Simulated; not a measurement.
# H₂ClO (doublet): inputs that go wrong at distance Cl1–H2 along a hydrogen transfer = 1.358 Å

1 input is run for H₂ClO (doublet) as typed; the log has to tell whether the result can be used and what must change.

Program: an electronic-structure code, Gaussian basis. Level of theory: the settings change from run to run. These are calculated values, not measurements.

## Step 1: The geometry

The geometry derives from fragments relaxed apart (PBE0/def2-TZVP) and kept rigid, so it is no stationary point. A hydrogen atom is moved between rigid fragments.

4 atoms, charge 0, spin multiplicity 2.

Atoms are counted from 1 here; the program's logs count them from 0.

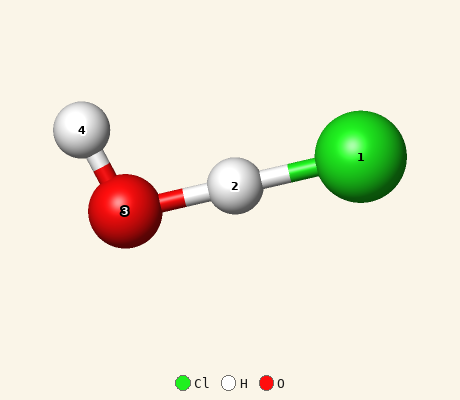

The structure; chlorine green, hydrogen white, oxygen red; atoms are numbered from 1 in the order of the file.

## Step 2: Input 1

Contents of in.yaml:

```yaml
crystal:
  periodic: [false, false, false]
  atoms:
    - {symbol: Cl, position_ang: [-0.840187, 0.017719, 0.000000]}
    - {symbol: H, position_ang: [0.517813, 0.017719, 0.000000]}
    - {symbol: O, position_ang: [1.705813, 0.017719, 0.000000]}
    - {symbol: H, position_ang: [1.957672, -0.922231, 0.000000]}
basis:
  gaussian: {orbitals: 6-31G, fitting: {mean_field: def2-universal-jkfit}}
magnetization: {spin_polarized: false, initial_magnetization: 1}
correlation: {method: qcisd_t, electrons: valence}
scf: {omitted_lower_state_checks: [cluster_reference]}
```

Launch:

```
dft run in.yaml --threads 1 --pin off --events-out ev --progress --plain --max-ram 2393MiB
```

Output:

```text
Error: YAML parse error: error: line 11 column 23: unknown variant `qcisd_t`, expected one of mp2, rpa, ccsd, ccsd_t, bccd, bccd_t, ccsdt, ccsdt_q, ccsdt_q_b, ccsdtq, fci, sc_nevpt2, fic_nevpt4_sd, fic_mrcisd_q, fic_mrcisd_q_relaxed
  --> <input>:11:23
   |
 9 |   gaussian: {orbitals: 6-31G, fitting: {mean_field: def2-universal-jkfit}}
10 | magnetization: {spin_polarized: false, initial_magnetization: 1}
11 | correlation: {method: qcisd_t, electrons: valence}
   |                       ^ unknown variant `qcisd_t`, expected one of mp2, rpa, ccsd, ccsd_t, bccd, bccd_t, ccsdt, ccsdt_q, ccsdt_q_b, ccsdtq, fci, sc_nevpt2, fic_nevpt4_sd, fic_mrcisd_q, fic_mrcisd_q_relaxed
12 | scf: {omitted_lower_state_checks: [cluster_reference]}
   |
```

Run time: 0.03 s. Hardware: 1 thread of Arm Neoverse V2, shared host.

What is wrong: The run was refused. The method's name isn't one that the program knows. Cure: name one from the list in the message.

## Step 3: Summary

```
input            level    ended                                               cause    time
    1  'qcisd_t'/6-31G  refused  the method's name isn't one that the program knows  0.03 s
```

1 refused.
